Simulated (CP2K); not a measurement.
# A workflow on C2H4B2O (SMILES BC#CBO)

We compute a structure relaxation (PM3), then molecular dynamics (PM3) of C2H4B2O. 

The results are computed with CP2K 2026.2.

2 further runs of the same task are left out: 1 that didn't finish, 1 set aside as unsound or not needed.

### 1 The structure to begin with

The species is C2H4B2O (9 atoms), meant as a singlet with charge 0. SMILES: `BC#CBO`. The coordinates come from a GFN2-xTB relaxation. This is one conformer, not always the lowest. The run starts from this shape.

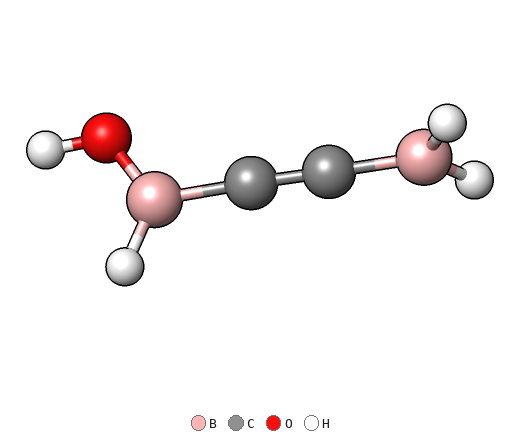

The structure, seen from a chosen angle (boron pink, carbon grey, oxygen red, hydrogen white).

### 2 A structure relaxation at PM3 (run 1)

molecule.xyz reads:

```xyz
9

B      1.061260    -0.240990     2.287470
C      0.372330    -0.079490     0.977460
C     -0.179740     0.039190    -0.103920
B     -0.905840     0.222440    -1.420690
O     -0.243550    -0.013750    -2.558760
H      1.016680    -1.271930     2.839790
H      1.640070     0.663610     2.751920
H     -2.038040     0.571030    -1.396950
H     -0.723180     0.109890    -3.376330
```

mol.inp reads:

```
&GLOBAL
    PROJECT mol
    RUN_TYPE GEO_OPT
    PRINT_LEVEL LOW
&END GLOBAL

&FORCE_EVAL
    METHOD QS
    &DFT
        # Quickstep
        &QS
            METHOD PM3
            EPS_DEFAULT 1.0E-10
            &SE
                &COULOMB
                    CUTOFF [angstrom] 50
                    RC_RANGE [angstrom] 0
                &END COULOMB
                &EXCHANGE
                    CUTOFF [angstrom] 50
                    RC_RANGE [angstrom] 0
                &END EXCHANGE
            &END SE
        &END QS
        # cluster boundary conditions
        &POISSON
            PERIODIC NONE
            POISSON_SOLVER ANALYTIC
        &END POISSON
        # self-consistent field
        &SCF
            SCF_GUESS ATOMIC
            EPS_SCF 1.0E-07
            MAX_SCF 100
            ADDED_MOS 2
            &DIAGONALIZATION
                ALGORITHM STANDARD
            &END DIAGONALIZATION
            &MIXING
                METHOD DIRECT_P_MIXING
                ALPHA 0.4
            &END MIXING
        &END SCF
        &PRINT
            &MOMENTS
                PERIODIC F
                REFERENCE COM
                MAX_MOMENT 1
            &END MOMENTS
            &MULLIKEN OFF
            &END MULLIKEN
            &HIRSHFELD OFF
            &END HIRSHFELD
        &END PRINT
    &END DFT
    # structure
    &SUBSYS
        &CELL
            ABC 11.7 9.9 14.2
            PERIODIC NONE
        &END CELL
        &TOPOLOGY
            COORD_FILE_NAME molecule.xyz
            COORD_FILE_FORMAT XYZ
            &CENTER_COORDINATES
            &END CENTER_COORDINATES
        &END TOPOLOGY
    &END SUBSYS
&END FORCE_EVAL

# ionic moves
&MOTION
    &GEO_OPT
        OPTIMIZER BFGS
        MAX_ITER 100
        MAX_FORCE 4.5E-04
        RMS_FORCE 3.0E-04
    &END GEO_OPT
    # extra output
    &PRINT
        &TRAJECTORY
            &EACH
                GEO_OPT 1
            &END EACH
        &END TRAJECTORY
        &FORCES ON
            &EACH
                GEO_OPT 1
            &END EACH
        &END FORCES
        &RESTART OFF
        &END RESTART
        &RESTART_HISTORY OFF
        &END RESTART_HISTORY
    &END PRINT
&END MOTION
```

Command:

```
$ OMP_NUM_THREADS=1 cp2k.psmp -i mol.inp -o mol.out
```

The log of the run:

```text
CP2K| version string:                                       CP2K version 2026.2
[...]
 GLOBAL| Method name                                                        CP2K
[...]
 GLOBAL| Run type                                                        GEO_OPT
[...]
                             - Atoms:                                          9
[...]
                             - Spherical basis functions:                     24
[...]
 Number of electrons:                                                         24
[...]
     1 P_Mix/Diag. 0.40E+00    0.0     0.91905304       -19.7461183207 -1.97E+01
[...]
  *** SCF run converged in    23 steps ***
[...]
 ENERGY| Total FORCE_EVAL ( QS ) energy [hartree]            -25.990982480719694
[...]
 OPT| Step number                                                              0
[...]
 OPT| Total energy [hartree]                                      -25.9909824807
[...]
 OPT| Step number                                                             12
[...]
 OPT| Total energy [hartree]                                      -25.9946542361
[...]
 OPT| Step number                                                             13
[...]
 OPT| Total energy [hartree]                                      -25.9946545345
[...]
 ***                    GEOMETRY OPTIMIZATION COMPLETED                      ***
[...]
    10 DIIS/Diag.  0.15E-06    0.0     0.00000007       -25.9946545345 -9.24E-14
  *** SCF run converged in    10 steps ***
  Core-core repulsion energy [eV]:                           1309.19709774099488
  Core Hamiltonian energy [eV]:                             -1104.01765902108809
  Two-electron integral energy [eV]:                        -1825.05992295294550
  Electronic energy [eV]:                                   -2016.54762049756073
  Total energy [eV]:                                         -707.35052275656585
  Atomic reference energy [eV]:                               706.52513783084623
  Heat of formation [kcal/mol]:                               -19.03383006733308
[...]
 SE_DIPOLE| Moment [Debye]          0.99045817      -0.27103766       0.83186623
 SE_DIPOLE| Derivative [a.u.]       0.00000000       0.00000000       0.00000000
 ENERGY| Total FORCE_EVAL ( QS ) energy [hartree]            -25.994654534489513
[...]
```

Wall time 0.48 s (1 thread of Arm Neoverse V2, shared host).

Steps, from the record of the run:

```tsv
step	energy from the first frame kept (eV)	largest force (eV/Å)
1	0.0000	0.4879
2	-0.0062	0.1644
3	-0.0091	0.1055
4	-0.0097	0.0719
5	-0.0099	0.0352
6	-0.0100	0.0155
7	-0.0101	0.0222
8	-0.0102	0.0313
9	-0.0102	0.0321
10	-0.0103	0.0229
11	-0.0104	0.0161
12	-0.0104	0.0135
13	-0.0104	0.0084
14	-0.0104	0.0084
```

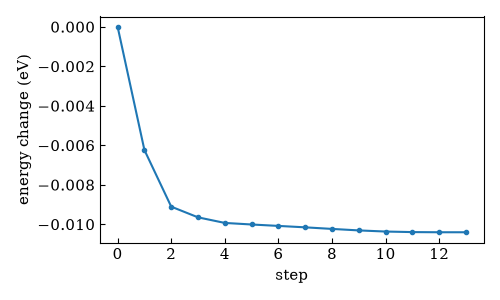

Energy along the run.

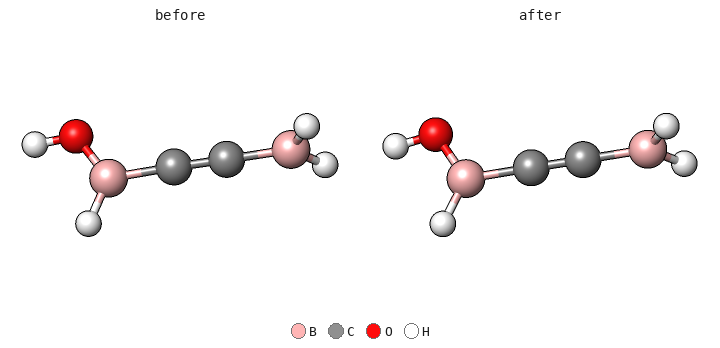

Before and after, at one scale.

After the run. Bond lengths: B1–C2 1.500 Å, C2–C3 1.199 Å, C3–B4 1.514 Å, B4–O5 1.353 Å, B1–H6 1.187 Å, B1–H7 1.187 Å, B4–H8 1.203 Å, O5–H9 0.946 Å. Angles: B1–C2–C3 179.8°, C2–C3–B4 179.5°, C3–B4–O5 116.2°, C2–B1–H6 122.5°, C2–B1–H7 122.5°, C3–B4–H8 121.2°, O5–B4–H8 122.6°, B4–O5–H9 108.7°, H6–B1–H7 115.1°.

### 3 Molecular dynamics at PM3 (LANGEVIN dynamics) (run 2)

molecule.xyz reads:

```xyz
9

B      7.107471     5.011091     9.628833
C      6.404328     5.179076     8.314686
C      5.845925     5.312336     7.262508
B      5.128885     5.484072     5.940029
O      5.856556     5.224792     4.828802
H      7.100615     3.987271    10.228728
H      7.708846     5.893297    10.146680
H      3.977904     5.831649     5.894928
H      5.310320     5.363858     4.069212
```

job.inp reads:

```
&GLOBAL
   PROJECT job
   RUN_TYPE MD
   PRINT_LEVEL LOW
   SEED 9237
&END GLOBAL
&MOTION
   &MD
      ENSEMBLE LANGEVIN
      STEPS 30
      TIMESTEP 0.5
      TEMPERATURE 100
      &LANGEVIN
         GAMMA 0.01
      &END LANGEVIN
   &END MD
   &PRINT
      &TRAJECTORY
         &EACH
            MD 1
         &END EACH
      &END TRAJECTORY
      &FORCES ON
         &EACH
            MD 1
         &END EACH
      &END FORCES
      &RESTART OFF
      &END RESTART
      &RESTART_HISTORY OFF
      &END RESTART_HISTORY
   &END PRINT
&END MOTION
&FORCE_EVAL
   METHOD QUICKSTEP
   &DFT
      CHARGE 0
      MULTIPLICITY 1
      &QS
         METHOD PM3
         EPS_DEFAULT 1.0E-10
         &SE
            &COULOMB
               CUTOFF [angstrom] 50
               RC_RANGE [angstrom] 0
            &END COULOMB
            &EXCHANGE
               CUTOFF [angstrom] 50
               RC_RANGE [angstrom] 0
            &END EXCHANGE
         &END SE
      &END QS
      &POISSON
         PERIODIC NONE
         POISSON_SOLVER ANALYTIC
      &END POISSON
      &SCF
         SCF_GUESS ATOMIC
         EPS_SCF 1.0E-07
         MAX_SCF 100
         ADDED_MOS 2
         &DIAGONALIZATION
            ALGORITHM STANDARD
         &END DIAGONALIZATION
         &MIXING
            METHOD DIRECT_P_MIXING
            ALPHA 0.4
         &END MIXING
      &END SCF
      &PRINT
         &MOMENTS
            PERIODIC F
            REFERENCE COM
            MAX_MOMENT 1
         &END MOMENTS
         &MULLIKEN OFF
         &END MULLIKEN
         &HIRSHFELD OFF
         &END HIRSHFELD
      &END PRINT
   &END DFT
   &SUBSYS
      &CELL
         ABC [angstrom] 11.7 9.9 14.2
         PERIODIC NONE
      &END CELL
      &TOPOLOGY
         COORD_FILE_NAME molecule.xyz
         COORD_FILE_FORMAT XYZ
         &CENTER_COORDINATES
         &END CENTER_COORDINATES
      &END TOPOLOGY
   &END SUBSYS
&END FORCE_EVAL
```

Command:

```
$ OMP_NUM_THREADS=1 cp2k.psmp -i job.inp -o job.out
```

The log of the run:

```text
CP2K| version string:                                       CP2K version 2026.2
[...]
 GLOBAL| Method name                                                        CP2K
[...]
 GLOBAL| Run type                                                             MD
[...]
                             - Atoms:                                          9
[...]
                             - Spherical basis functions:                     24
[...]
 Number of electrons:                                                         24
[...]
     1 P_Mix/Diag. 0.40E+00    0.0     0.91927635       -19.7453984807 -1.97E+01
[...]
  *** SCF run converged in    23 steps ***
[...]
 ENERGY| Total FORCE_EVAL ( QS ) energy [hartree]            -25.994654534534924
[...]
 MD| Step number                                                               1
[...]
    14 DIIS/Diag.  0.71E-07    0.0     0.00000007       -25.9932412966 -9.24E-14
  *** SCF run converged in    14 steps ***
  Core-core repulsion energy [eV]:                           1315.55057270824432
  Core Hamiltonian energy [eV]:                             -1103.81045960118422
  Two-electron integral energy [eV]:                        -1838.10435940838465
  Electronic energy [eV]:                                   -2022.86263930537621
  Total energy [eV]:                                         -707.31206659713234
  Atomic reference energy [eV]:                               706.52513783084623
  Heat of formation [kcal/mol]:                               -18.14700989302232
[...]
 SE_DIPOLE| Moment [Debye]          1.03799686      -0.35664682       0.81399065
 SE_DIPOLE| Derivative [a.u.]      -0.00013237      -0.00012153      -0.00020095
 ENERGY| Total FORCE_EVAL ( QS ) energy [hartree]            -25.993241296572783
[...]
 MD| Temperature [K]                              79.578890            68.863605
[...]
```

It took 0.82 s on 1 thread of Arm Neoverse V2, shared host.

The path in brief:

```tsv
step	potential energy change (eV)	largest force (eV/Å)	temperature (K)
0	0.0000	0.0083	100
2	0.0046	0.5282	98
4	0.0151	0.9674	88
6	0.0266	1.2726	64
8	0.0341	1.4122	57
10	0.0366	1.4140	60
12	0.0383	1.2580	56
14	0.0409	0.9387	56
16	0.0429	0.9775	52
18	0.0421	0.9655	62
20	0.0392	1.2533	66
22	0.0367	1.3185	70
24	0.0347	1.1852	75
26	0.0344	0.8852	73
28	0.0353	0.7061	73
30	0.0385	0.7665	80
```

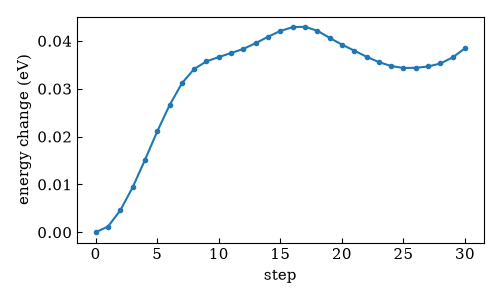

Energy along the run.

### 4 Outcome

| quantity | value |
| --- | --- |
| run 1, PM3: total energy at the end | -25.99465 Eh |
| run 1, PM3: dipole moment | 1.32 D |
| run 1, PM3: heat of formation | -19.0 kcal/mol |
| run 2, PM3: potential energy of the last frame | -25.99324 Eh |

The optimisation (run 1, PM3) took 13 steps. The run spans only 15 fs, so it is not equilibrated: the temperature averages 69 K over its second half, against 100 K at the start, as kinetic energy flows into the vibrations of a start near a minimum.
